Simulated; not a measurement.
# ZnB2H: a trial structure relaxed, part 2 of 3

Aim: relax a trial structure of ZnB2H and see where it ends.

DFT PBE, scalar-relativistic, plane waves, PAW. Earlier steps stand in the parts before.

## Step 3: Coarse relaxation

File input.yaml:

```yaml
crystal:
  lattice:
    - [1.82194336, -2.26553915, 0.0]
    - [1.82194336, 2.26553915, 0.0]
    - [0.0, 0.0, 4.53984939]
  atoms:
    - { symbol: Zn, position: [0.0, 0.0, 0.0] }
    - { symbol: B, position: [0.35407087, 0.64592913, 0.0] }
    - { symbol: B, position: [0.64592913, 0.35407087, 0.0] }
    - { symbol: H, position: [0.5, 0.5, 0.5] }
basis:
  ecutwfc: 420
kpoints:
  mp_grid: { grid: [6, 6, 4] }
hamiltonian:
  xc: pbe
scf:
  occupations: { method: gaussian, width: 0.1 }
  lower_state_search: "off"
output:
  forces: true
  stress: true
  eigenvalues: true
relax:
  adjacent_minimum: "off"
  f_tol: 0.04
  max_steps: 70
  cell: { stress_tol: 0.4 }
```

On the command line:

```console
> dft run input.yaml --threads 1 --pin off --max-ram 2560MiB --backend cpu --events-out ev --progress --plain --runs-dir out
```

Standard output:

```text
Warning: RAYON_NUM_THREADS=1 ignored (pool sized by the plan → 1); use --threads N
Engine: dft, x86_64-unknown-linux-gnu
Pseudopotentials: kind: paw
Pseudopotential: Zn, paw, valence charge 12, recommended cutoff 420 eV (normal), Zn.paw
Pseudopotential: B, paw, valence charge 3, recommended cutoff 420 eV (normal), B.paw
Pseudopotential: H, paw, valence charge 1, recommended cutoff 420 eV (normal), H.paw
Functional definition: PBE
  parameter kappa = 0.804
  parameter beta = 0.06672455060314922
  exchange = pbe_x(kappa = kappa, mu = beta*pi^2/3)
  correlation = pbe_c(beta = beta)
Crystal: 4 atoms, lattice volume = 37.478 Å³
Basis set: ecut = 420 eV, 723 PW (Γ), exchange–correlation on 40×40×64 points (8 copies of the dense FFT grid, shifted against one another)
Bands: 14, of which v1, the nominal top of the filled ones, is band 10 counted from 1 (9 counted from 0)
Symmetry: 8 space group operations
Space group: Cmmm (ITA 65), of the structure as read, at distance tolerance 3.3e-5 Å
k-points: 39 of 144
Non-local potential: Zn, projectors of the file, l = 0: 2, l = 1: 2, l = 2: 3, l = 3: 1
Non-local potential: B, projectors of the file, l = 0: 2, l = 1: 2, l = 2: 1
Non-local potential: H, projectors of the file, l = 0: 2, l = 1: 1
PAW form: soft (Blöchl's): semilocal exchange-correlation on the pseudo side does not see the compensation charge
PAW one-centre angular grid: Zn, 590 points (default); XC on 64 Gauss nodes
PAW one-centre angular grid: B, 110 points (default); XC on 64 Gauss nodes
PAW one-centre angular grid: H, 110 points (default); XC on 64 Gauss nodes
Initial density: superposition of atomic densities (neutral atoms: chi_scale 0, normalization atom), corrected by the library's trained network
Initial wavefunctions: pseudopotential atomic-orbital guess
Functional: x = pbe(κ = 0.804, μ = 0.2195149727645171), c = pbe(β = 0.06672455060314922)
SCF iter   1: F=—  HF=-3636.128520 eV  |F-HF|=—  |Δ(HF+E_count)|=         —  Δρ=8.46e-3  dr2=2.89e-2  ethr=1.77e-3  ⟨swp⟩=5.5  Hψ=3252  notcnv=0
preconditioner: auto → LDOS  [insulator: Δε(μ)=0.117 eV  Ē_g=13.422 eV  σ=0.100 eV  W_gap=0.59  n_scr=6 (ndim 8)  ℏωp=26.4 eV  f_vac=0.012  D(μ)=0.74/eV (n_scr^D=2)  ε∞_Penn≈4.9  β→1.0]
SCF iter   2: F=—  HF=-3636.124653 eV  |F-HF|=—  |Δ(HF+E_count)|=   3.87e-3  Δρ=3.01e-3  dr2=3.68e-3  ethr=1.52e-4  ⟨swp⟩=2.3  Hψ=1160  notcnv=0  defer=5
SCF iter   3: F=—  HF=-3636.123823 eV  |F-HF|=—  |Δ(HF+E_count)|=   8.29e-4  Δρ=9.12e-4  dr2=2.97e-4  ethr=1.94e-5  ⟨swp⟩=2.3  Hψ=792  notcnv=0  defer=5
SCF iter   4: F=—  HF=-3636.123793 eV  |F-HF|=—  |Δ(HF+E_count)|=   3.02e-5  Δρ=7.22e-4  dr2=1.53e-4  ethr=1.56e-6  ⟨swp⟩=2.0  Hψ=867  notcnv=0  defer=5
SCF iter   5: F=—  HF=-3636.123734 eV  |F-HF|=—  |Δ(HF+E_count)|=   5.87e-5  Δρ=1.87e-4  dr2=9.43e-6  ethr=8.04e-7  ⟨swp⟩=2.0  Hψ=856  notcnv=0  defer=5
SCF iter   6: F=—  HF=-3636.123697 eV  |F-HF|=—  |Δ(HF+E_count)|=   3.79e-5  Δρ=5.51e-5  dr2=6.88e-7  ethr=4.96e-8  ⟨swp⟩=2.4  Hψ=901  notcnv=0  defer=5
SCF iter   7: F=-3636.123697 eV  HF=-3636.123697 eV  |F-HF|=1.00e-9  |Δ(HF+E_count)|=   2.36e-7  Δρ=1.14e-5  dr2=2.50e-8  ethr=5.26e-10  ⟨swp⟩=6.8  Hψ=2602  notcnv=0
SCF 1 converged in 7 iterations: F = -3636.123697 eV  dr2 = 2.50e-8
relax step   1: F+E_penalty+E_count = -3636.12369676 eV  Δ(F+E_penalty+E_count) = +0.000e0 eV  max|allowed force component| = 8.771e-1 eV/Å  Δτ_max = 0.0000 Å  P = +89.296 GPa  Ω = 37.478 Å³  (7 SCF iters, dr2 threshold 1.00e-7 eV, accepted)
Crystal: 4 atoms, lattice volume = 39.442 Å³
Basis set: ecut = 420 eV, 751 PW (Γ), exchange–correlation on 40×40×64 points (8 copies of the dense FFT grid, shifted against one another)
Initial density: handed on by an earlier stage of this run
Initial wavefunctions: those handed on with the density
iter 1 solved again at ethr=1.64e-3 eV; its pass at ethr=3.10e-3 eV (dr2=3.11e-1 eV) is discarded
SCF iter   1: F=—  HF=-3638.580385 eV  |F-HF|=—  |Δ(HF+E_count)|=         —  Δρ=2.48e-2  dr2=3.15e-1  ethr=1.64e-3  ⟨swp⟩=1.0  Hψ=4039  notcnv=0
preconditioner: auto → LDOS  [metal: Δε(μ)=0.091 eV  Ē_g=13.105 eV  σ=0.100 eV  W_gap=0.41  n_scr=6 (ndim 8)  ℏωp=25.8 eV  f_vac=0.027  D(μ)=0.43/eV (n_scr^D=2)  β→1.0]
SCF iter   2: F=—  HF=-3638.525175 eV  |F-HF|=—  |Δ(HF+E_count)|=   5.52e-2  Δρ=2.36e-2  dr2=1.58e-1  ethr=1.64e-3  ⟨swp⟩=3.3  Hψ=1252  notcnv=0
SCF iter   3: F=—  HF=-3638.482217 eV  |F-HF|=—  |Δ(HF+E_count)|=   4.30e-2  Δρ=1.15e-2  dr2=3.01e-2  ethr=8.31e-4  ⟨swp⟩=2.9  Hψ=1448  notcnv=0  defer=11
SCF iter   4: F=—  HF=-3638.468685 eV  |F-HF|=—  |Δ(HF+E_count)|=   1.35e-2  Δρ=1.96e-3  dr2=1.05e-3  ethr=1.59e-4  ⟨swp⟩=2.0  Hψ=1108  notcnv=0  defer=11
SCF iter   5: F=—  HF=-3638.468354 eV  |F-HF|=—  |Δ(HF+E_count)|=   3.30e-4  Δρ=1.50e-4  dr2=6.01e-6  ethr=5.53e-6  ⟨swp⟩=2.3  Hψ=1005  notcnv=0  defer=11
SCF iter   6: F=—  HF=-3638.468391 eV  |F-HF|=—  |Δ(HF+E_count)|=   3.62e-5  Δρ=6.19e-5  dr2=1.04e-6  ethr=2.11e-9  ⟨swp⟩=8.7  Hψ=3331  notcnv=0
SCF iter   7: F=-3638.468390 eV  HF=-3638.468390 eV  |F-HF|=1.30e-8  |Δ(HF+E_count)|=   5.69e-7  Δρ=1.06e-5  dr2=3.11e-8  ethr=2.11e-9  ⟨swp⟩=6.1  Hψ=2789  notcnv=0
SCF 2 converged in 7 iterations: F = -3638.468390 eV  dr2 = 3.11e-8
relax step   2: F+E_penalty+E_count = -3638.46838999 eV  Δ(F+E_penalty+E_count) = -2.345e0 eV  max|allowed force component| = 4.094e-1 eV/Å  Δτ_max = 0.0064 Å  P = +61.046 GPa  Ω = 39.442 Å³  energy of the carried Pulay correction = -3.649e-3 eV  (7 SCF iters, dr2 threshold 4.00e-7 eV, accepted)
Crystal: 4 atoms, lattice volume = 41.532 Å³
Basis set: ecut = 420 eV, 789 PW (Γ), exchange–correlation on 40×40×64 points (8 copies of the dense FFT grid, shifted against one another)
iter 1 solved again at ethr=1.13e-3 eV; its pass at ethr=3.10e-3 eV (dr2=2.15e-1 eV) is discarded
SCF iter   1: F=—  HF=-3640.145937 eV  |F-HF|=—  |Δ(HF+E_count)|=         —  Δρ=2.07e-2  dr2=2.17e-1  ethr=1.13e-3  ⟨swp⟩=1.0  Hψ=4249  notcnv=0
preconditioner: auto → none  [insulator: Δε(μ)=0.238 eV  Ē_g=12.550 eV  σ=0.100 eV  W_gap=0.76  n_scr=6 (ndim 8)  ℏωp=25.1 eV  f_vac=0.030  D(μ)=0.28/eV (n_scr^D=0)  ε∞_Penn≈5.0]
SCF iter   2: F=—  HF=-3640.084837 eV  |F-HF|=—  |Δ(HF+E_count)|=   6.11e-2  Δρ=1.10e-2  dr2=3.57e-2  ethr=1.13e-3  ⟨swp⟩=3.1  Hψ=1256  notcnv=0
SCF iter   3: F=—  HF=-3640.069822 eV  |F-HF|=—  |Δ(HF+E_count)|=   1.50e-2  Δρ=3.54e-3  dr2=3.58e-3  ethr=1.88e-4  ⟨swp⟩=2.0  Hψ=1332  notcnv=0  defer=7
SCF iter   4: F=—  HF=-3640.068955 eV  |F-HF|=—  |Δ(HF+E_count)|=   8.67e-4  Δρ=1.30e-3  dr2=6.64e-4  ethr=1.88e-5  ⟨swp⟩=2.3  Hψ=889  notcnv=0  defer=7
SCF iter   5: F=—  HF=-3640.068797 eV  |F-HF|=—  |Δ(HF+E_count)|=   1.58e-4  Δρ=4.46e-4  dr2=4.11e-5  ethr=3.49e-6  ⟨swp⟩=2.1  Hψ=874  notcnv=0  defer=7
SCF iter   6: F=—  HF=-3640.068931 eV  |F-HF|=—  |Δ(HF+E_count)|=   1.34e-4  Δρ=1.55e-4  dr2=5.42e-6  ethr=2.16e-7  ⟨swp⟩=2.5  Hψ=924  notcnv=0  defer=7
SCF iter   7: F=-3640.068933 eV  HF=-3640.068933 eV  |F-HF|=2.40e-9  |Δ(HF+E_count)|=   2.04e-6  Δρ=2.19e-5  dr2=8.89e-8  ethr=2.11e-9  ⟨swp⟩=6.2  Hψ=3403  notcnv=0
SCF 3 converged in 7 iterations: F = -3640.068933 eV  dr2 = 8.89e-8
relax step   3: F+E_penalty+E_count = -3640.06893289 eV  Δ(F+E_penalty+E_count) = -1.601e0 eV  max|allowed force component| = 2.554e-1 eV/Å  Δτ_max = 0.0022 Å  P = +39.116 GPa  Ω = 41.532 Å³  energy of the carried Pulay correction = -7.335e-3 eV  (7 SCF iters, dr2 threshold 4.00e-7 eV, accepted)
[... from here on, the SCF cycles and remarks between the steps are left out ...]
relax step   4: F+E_penalty+E_count = -3641.14699943 eV  Δ(F+E_penalty+E_count) = -1.078e0 eV  max|allowed force component| = 5.663e-1 eV/Å  Δτ_max = 0.0006 Å  P = +20.755 GPa  Ω = 44.384 Å³  energy of the carried Pulay correction = -1.206e-2 eV  (7 SCF iters, dr2 threshold 4.00e-7 eV, accepted)
relax step   5: F+E_penalty+E_count = -3641.91300250 eV  Δ(F+E_penalty+E_count) = -7.660e-1 eV  max|allowed force component| = 6.353e-1 eV/Å  Δτ_max = 0.0057 Å  P = +7.758 GPa  Ω = 45.385 Å³  energy of the carried Pulay correction = -1.364e-2 eV  (6 SCF iters, dr2 threshold 4.00e-7 eV, accepted)
relax step   6: F+E_penalty+E_count = -3642.16315695 eV  Δ(F+E_penalty+E_count) = -2.502e-1 eV  max|allowed force component| = 7.126e-1 eV/Å  Δτ_max = 0.0221 Å  P = +2.704 GPa  Ω = 45.400 Å³  energy of the carried Pulay correction = -1.367e-2 eV  (6 SCF iters, dr2 threshold 4.00e-7 eV, accepted)
relax step   7: F+E_penalty+E_count = -3642.27629792 eV  Δ(F+E_penalty+E_count) = -1.131e-1 eV  max|allowed force component| = 2.569e-1 eV/Å  Δτ_max = 0.0030 Å  P = +1.533 GPa  Ω = 43.529 Å³  energy of the carried Pulay correction = -1.068e-2 eV  (6 SCF iters, dr2 threshold 4.00e-7 eV, accepted)
relax step   8: F+E_penalty+E_count = -3642.37724242 eV  Δ(F+E_penalty+E_count) = -1.009e-1 eV  max|allowed force component| = 5.626e-1 eV/Å  Δτ_max = 0.0005 Å  P = -1.858 GPa  Ω = 42.105 Å³  energy of the carried Pulay correction = -8.311e-3 eV  (7 SCF iters, dr2 threshold 4.00e-7 eV, accepted)
relax step   9: F+E_penalty+E_count = -3642.61690308 eV  Δ(F+E_penalty+E_count) = -2.397e-1 eV  max|allowed force component| = 5.153e-1 eV/Å  Δτ_max = 0.0037 Å  P = -2.986 GPa  Ω = 40.008 Å³  energy of the carried Pulay correction = -4.667e-3 eV  (6 SCF iters, dr2 threshold 4.00e-7 eV, accepted)
relax step  10: F+E_penalty+E_count = -3642.82771706 eV  Δ(F+E_penalty+E_count) = -2.108e-1 eV  max|allowed force component| = 1.702e-2 eV/Å  Δτ_max = 0.0086 Å  P = -1.878 GPa  Ω = 37.697 Å³  energy of the carried Pulay correction = -4.158e-4 eV  (6 SCF iters, dr2 threshold 4.00e-7 eV, accepted)
relax step  11: F+E_penalty+E_count = -3642.99630381 eV  Δ(F+E_penalty+E_count) = -1.686e-1 eV  max|allowed force component| = 8.834e-2 eV/Å  Δτ_max = 0.0023 Å  P = +0.949 GPa  Ω = 35.525 Å³  energy of the carried Pulay correction = +3.824e-3 eV  (6 SCF iters, dr2 threshold 4.00e-7 eV, accepted)
relax step  12: F+E_penalty+E_count = -3643.00796464 eV  Δ(F+E_penalty+E_count) = -1.166e-2 eV  max|allowed force component| = 3.252e-1 eV/Å  Δτ_max = 0.0035 Å  P = +2.460 GPa  Ω = 33.875 Å³  energy of the carried Pulay correction = +7.220e-3 eV  (6 SCF iters, dr2 threshold 4.00e-7 eV, accepted)
relax step  13: F+E_penalty+E_count = -3643.05567526 eV  Δ(F+E_penalty+E_count) = -4.771e-2 eV  max|allowed force component| = 7.391e-2 eV/Å  Δτ_max = 0.0042 Å  P = -0.153 GPa  Ω = 35.385 Å³  energy of the carried Pulay correction = +4.106e-3 eV  (6 SCF iters, dr2 threshold 4.00e-7 eV, accepted)
relax step  14: F+E_penalty+E_count = -3643.05816587 eV  Δ(F+E_penalty+E_count) = -2.491e-3 eV  max|allowed force component| = 2.418e-2 eV/Å  Δτ_max = 0.0009 Å  P = -0.113 GPa  Ω = 35.298 Å³  energy of the carried Pulay correction = +4.282e-3 eV  (5 SCF iters, dr2 threshold 4.00e-7 eV, accepted)
relax step  15: F+E_penalty+E_count = -3643.05841960 eV  Δ(F+E_penalty+E_count) = -2.537e-4 eV  max|allowed force component| = 1.059e-2 eV/Å  Δτ_max = 0.0010 Å  P = +0.226 GPa  Ω = 35.267 Å³  energy of the carried Pulay correction = +4.346e-3 eV  (4 SCF iters, dr2 threshold 4.00e-7 eV, accepted)
relax step  16: F+E_penalty+E_count = -3643.05843159 eV  Δ(F+E_penalty+E_count) = -1.200e-5 eV  max|allowed force component| = 1.782e-3 eV/Å  Δτ_max = 0.0004 Å  P = +0.010 GPa  Ω = 35.291 Å³  energy of the carried Pulay correction = +4.296e-3 eV  (4 SCF iters, dr2 threshold 4.00e-7 eV, accepted)
relax step  17: F+E_penalty+E_count = -3643.22706212 eV  Δ(F+E_penalty+E_count) = -1.686e-1 eV  max|allowed force component| = 3.001e-2 eV/Å  Δτ_max = 0.0000 Å  P = +4.402 GPa  Ω = 35.291 Å³  stress off target by 7.16e0 GPa  SCF on the basis re-selected at this cell (its energy is not comparable with the rows above)  (7 SCF iters)
relax step  18: F+E_penalty+E_count = -3643.25351725 eV  Δ(F+E_penalty+E_count) = -2.646e-2 eV  max|allowed force component| = 1.319e-1 eV/Å  Δτ_max = 0.0007 Å  P = +1.306 GPa  Ω = 36.332 Å³  energy of the carried Pulay correction = -1.499e-3 eV  (6 SCF iters, dr2 threshold 4.00e-7 eV, accepted)
relax step  19: F+E_penalty+E_count = -3643.25337154 eV  Δ(F+E_penalty+E_count) = +1.457e-4 eV  max|allowed force component| = 5.337e-1 eV/Å  Δτ_max = 0.0114 Å  P = +1.175 GPa  Ω = 36.880 Å³  energy of the carried Pulay correction = -2.215e-3 eV  (6 SCF iters, dr2 threshold 4.00e-7 eV, accepted)
relax step  20: F+E_penalty+E_count = -3643.25887621 eV  Δ(F+E_penalty+E_count) = -5.505e-3 eV  max|allowed force component| = 1.897e-2 eV/Å  Δτ_max = 0.0081 Å  P = +0.112 GPa  Ω = 37.073 Å³  energy of the carried Pulay correction = -2.491e-3 eV  (6 SCF iters, dr2 threshold 4.00e-7 eV, accepted)
relax step  21: F+E_penalty+E_count = -3643.25899946 eV  Δ(F+E_penalty+E_count) = -1.233e-4 eV  max|allowed force component| = 4.139e-3 eV/Å  Δτ_max = 0.0001 Å  P = +0.003 GPa  Ω = 37.225 Å³  energy of the carried Pulay correction = -2.707e-3 eV  (5 SCF iters, dr2 threshold 4.00e-7 eV, accepted)
iter 1 solved again at ethr=9.31e-8 eV; its pass at ethr=3.10e-3 eV (dr2=1.77e-5 eV) is discarded
SCF iter   1: F=—  HF=-3643.261608 eV  |F-HF|=—  |Δ(HF+E_count)|=         —  Δρ=5.85e-4  dr2=3.92e-6  ethr=9.31e-8  ⟨swp⟩=3.2  Hψ=4242  notcnv=0
preconditioner: auto → none  [metal: Δε(μ)=0.074 eV  Ē_g=10.982 eV  σ=0.100 eV  W_gap=0.39  n_scr=8 (ndim 8)  ℏωp=26.5 eV  f_vac=0.000  D(μ)=1.21/eV (n_scr^D=8)]
SCF iter   2: F=—  HF=-3643.262117 eV  |F-HF|=—  |Δ(HF+E_count)|=   5.09e-4  Δρ=2.99e-4  dr2=1.74e-6  ethr=2.06e-8  ⟨swp⟩=2.3  Hψ=920  notcnv=0
SCF iter   3: F=—  HF=-3643.262270 eV  |F-HF|=—  |Δ(HF+E_count)|=   1.53e-4  Δρ=1.01e-4  dr2=1.31e-6  ethr=9.15e-9  ⟨swp⟩=2.0  Hψ=901  notcnv=0
SCF iter   4: F=—  HF=-3643.262280 eV  |F-HF|=—  |Δ(HF+E_count)|=   9.93e-6  Δρ=1.75e-5  dr2=6.10e-9  ethr=6.91e-9  ⟨swp⟩=2.1  Hψ=834  notcnv=0
SCF iter   5: F=-3643.262281 eV  HF=-3643.262281 eV  |F-HF|=3.65e-8  |Δ(HF+E_count)|=   5.04e-7  Δρ=4.84e-6  dr2=1.08e-9  ethr=1.35e-11  ⟨swp⟩=4.6  Hψ=1891  notcnv=0
SCF 22 converged in 5 iterations: F = -3643.262281 eV  dr2 = 1.08e-9
relax step  22: F+E_penalty+E_count = -3643.26228063 eV  Δ(F+E_penalty+E_count) = -3.281e-3 eV  max|allowed force component| = 3.823e-3 eV/Å  Δτ_max = 0.0000 Å  P = +0.080 GPa  Ω = 37.225 Å³  stress off target by 3.59e-1 GPa  SCF on the basis re-selected at this cell (its energy is not comparable with the rows above)  (5 SCF iters)
basis re-selected at this cell: Δ(F+E_penalty+E_count) = -3.281e-3 eV, ΔP = +0.076 GPa vs the last step (what re-selecting the basis moved, of the pressure what is left beyond the Pulay correction that the steps carried, after the strain that the cell walked since its last selection, with what the two solves' SCF thresholds leave and, on support functions, any second-order correction that the steps lacked; it is no measure of the basis error at this ecutwfc). This SCF's stress stands 3.59e-1 GPa from its target on what of the cell is left free (relax.cell.stress_tol is 4.00e-1 GPa) and its largest allowed force component is 3.82e-3 eV/Å (relax.f_tol is 4.00e-2 eV/Å): within both
SCF converged after 5 iterations
Free energy (F): -3643.262281 eV
Harris-Foulkes:  -3643.262281 eV  (|F-HF|=3.65e-8)
Internal energy: -3643.256251 eV  (E = F + TS)
E sigma→0 (E₀):  -3643.259266 eV
Entropy (-TS):   -0.006029 eV (-1.507 meV/atom)
Fermi energy:    8.249020 eV
--- Per-component energies (eV) ---
  E_band       = 27.412508
  E_kinetic    = 232.657130
  E_local      = -1875.897376  (includes V_loc(G=0)·N_el)
  E_nonlocal   = 634.055789
  E_hartree    = 782.831725
  E_xc         = -209.139802
  E_vxc        = -138.152516  (∫ρ·V_xc dr)
  E_paw        = -1978.454012  (= ΣΔE_a)
  E_vpaw       = -390.913328  (= ΣTr[D̂ρ^β])
  E_aug_tail   = -0.001323  (compensation charges beyond the density's cutoff)
  E_ewald      = -1229.308384
  E_smearing   = -0.006029  (= −TS)
  E_closure    = -0.000000  (closes the sum)
  Σ components = -3643.262281   (vs F -3643.262281, Δ=0.00e0)
--- Forces (eV/Å), atoms counted from 1 ---
  atom   1  Zn     0.00000000     0.00000000     0.00000000
  atom   2  B      0.00000000    -0.00382298     0.00000000
  atom   3  B      0.00000000     0.00382298     0.00000000
  atom   4  H     -0.00000000     0.00000000     0.00000000
  max |Σ_I F_I| component: 3.70e-31 eV/Å
--- Stress (GPa, compression-positive) ---
        0.359190       0.000000       0.000000
        0.000000      -0.110542       0.000000
        0.000000       0.000000      -0.009806
  P = ⅓ Tr σ = 0.0796 GPa (0.796 kbar)
--- Band table (eV; the first three rows and the last of 39) ---
  k-point 0: bands = ["-5.4186", "-0.1057", "0.2644", "0.3264", "0.8682", "0.9164", "3.2217", "5.1676", "6.5773", "8.4781", "9.2997", "12.4820", "14.4197", "14.6806"]
  k-point 1: bands = ["-4.4081", "-0.0201", "0.3403", "0.6023", "0.6808", "0.7452", "3.6815", "4.5483", "6.0388", "7.4168", "9.1437", "12.7273", "12.7462", "16.3893"]
  k-point 2: bands = ["-1.9828", "-0.8717", "0.1515", "0.4147", "0.5162", "0.5902", "1.4390", "5.9758", "7.5564", "8.5123", "9.6395", "10.1085", "10.1873", "16.8905"]
  k-point 38: bands = ["-0.7609", "0.2635", "0.3029", "0.4876", "0.5070", "0.8005", "1.7029", "3.1601", "4.5911", "6.9849", "7.4830", "9.1416", "12.9120", "16.4574"]
--- Relaxed structure (20 steps of the walk, 20 accepted, 2 SCFs on fresh bases) ---
  F+E_penalty+E_count = -3643.26228063 eV   max|allowed force component| = 3.823e-3 eV/Å   (the final SCF, on the basis selected at the relaxed cell)
  cell:  # Å, volume = 37.2253 Å³
    - [2.3741095142853474, -2.8077832028012972, 0.0]
    - [2.3741095142853474, 2.8077832028012972, 0.0]
    - [0.0, 0.0, 2.792180807311302]
  atoms:
    - { symbol: Zn, position: [8.973047644797138e-20, -8.973047644797133e-20, 0.0] }
    - { symbol: B, position: [0.35635107086419293, 0.6436489291358071, 0.0] }
    - { symbol: B, position: [0.6436489291358071, 0.35635107086419293, 0.0] }
    - { symbol: H, position: [0.5, 0.5, 0.4999999999999999] }
```

Run time: 88 s. Hardware: 1 thread of Intel Xeon at 2.50GHz (Skylake/Cascade Lake), shared host; peak memory 0.34 GiB.

Step by step:

| step | E - E(step 1) (eV/cell) | largest force component (eV/Å) | pressure (GPa) | volume (Å³) |
| --- | --- | --- | --- | --- |
| 1 | 0.0000 | 0.8771 | 89.30 | 37.48 |
| 2 | -2.3447 | 0.4094 | 61.05 | 39.44 |
| 3 | -3.9452 | 0.2554 | 39.12 | 41.53 |
| 4 | -5.0233 | 0.5663 | 20.76 | 44.38 |
| 5 | -5.7893 | 0.6353 | 7.76 | 45.38 |
| 6 | -6.0395 | 0.7126 | 2.70 | 45.40 |
| 7 | -6.1526 | 0.2569 | 1.53 | 43.53 |
| 8 | -6.2535 | 0.5626 | -1.86 | 42.10 |
| 9 | -6.4932 | 0.5153 | -2.99 | 40.01 |
| 10 | -6.7040 | 0.0170 | -1.88 | 37.70 |
| 11 | -6.8726 | 0.0883 | 0.95 | 35.52 |
| 12 | -6.8843 | 0.3252 | 2.46 | 33.87 |
| 13 | -6.9320 | 0.0739 | -0.15 | 35.38 |
| 14 | -6.9345 | 0.0242 | -0.11 | 35.30 |
| 15 | -6.9347 | 0.0106 | 0.23 | 35.27 |
| 16 | -6.9347 | 0.0018 | 0.01 | 35.29 |
| 17 | -7.1034 | 0.0300 | 4.40 | 35.29 |
| 18 | -7.1298 | 0.1319 | 1.31 | 36.33 |
| 19 | -7.1297 | 0.5337 | 1.17 | 36.88 |
| 20 | -7.1352 | 0.0190 | 0.11 | 37.07 |
| 21 | -7.1353 | 0.0041 | 0.00 | 37.23 |
| 22 | -7.1386 | 0.0038 | 0.08 | 37.23 |

Step 1 is the start. Steps 17, 22 each repeat the geometry before them on a plane-wave basis chosen anew, so the energy can jump there without any move.

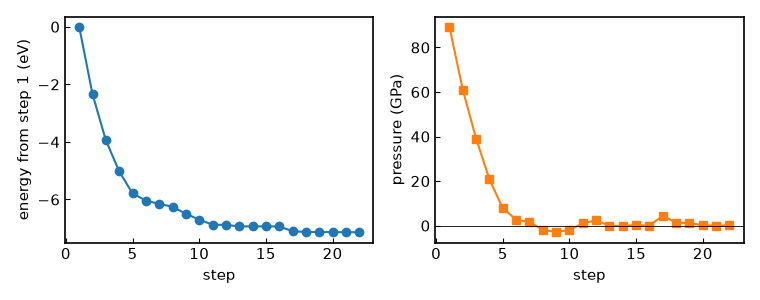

Energy and pressure along the relaxation.

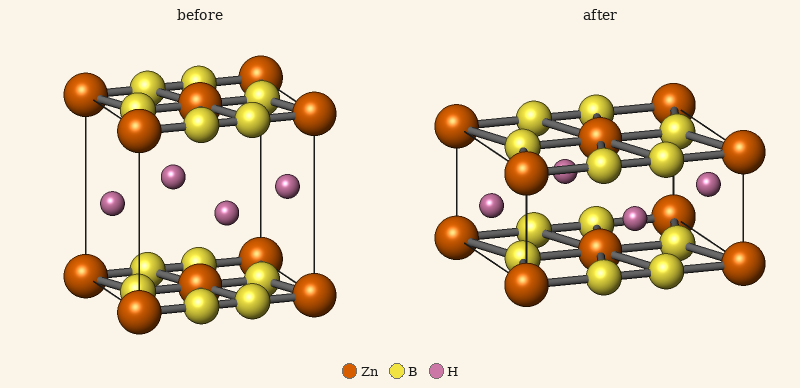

The structure before (left) and after (right) the relaxation, drawn at the same scale.

Lengths and angles in the start's conventional setting:

|  | before | after | change |
| --- | --- | --- | --- |
| a (Å) | 3.644 | 4.748 | +30.3 % |
| b (Å) | 4.531 | 5.616 | +23.9 % |
| c (Å) | 4.540 | 2.792 | -38.5 % |
| volume (Å³/atom) | 9.37 | 9.31 | -0.7 % |
| shortest distance (Å) | 1.322 | 1.612 | +21.9 % |
| space group (0.01 Å) | Cmmm | Cmmm | same |

Forces and stress were held to the start's 8 operations: a distortion of lower symmetry was not tested.

(Part 2 of 3 ends here.)
